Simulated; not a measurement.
# Layer-resolved density of states of YCl₃ monolayer

The density of states of YCl₃ monolayer, projected onto the atoms of each layer (PBE-D3(BJ), 6 × 6 k-points in the plane). Symbols along the top name the layers, the dashed line is the valence edge. The brightest or darkest 1 % of values share one colour.

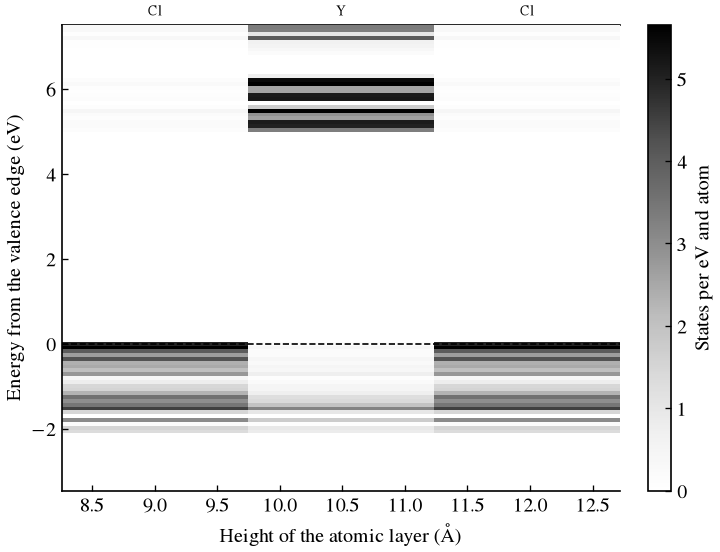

On this mesh of k-points the gap is 5.02 eV, and no layer has states in it. In the top 1 eV of the valence band the Cl layers at 9.0 and 12.0 Å have the most states per atom (2.86 per eV), in the lowest 1 eV of the conduction band the Y layer at 10.5 Å (3.64). The sheet is a model: the run doesn't tell whether it can be made.

Values given without a source come from calculations.

Measured cost: 18 s on 2 threads of Intel Xeon 6975P-C (Granite Rapids), shared host (SCF, bands and DOS, PBE-D3(BJ), YCl3, 8 atoms, k-mesh 6×6×1, cutoff 420 eV).
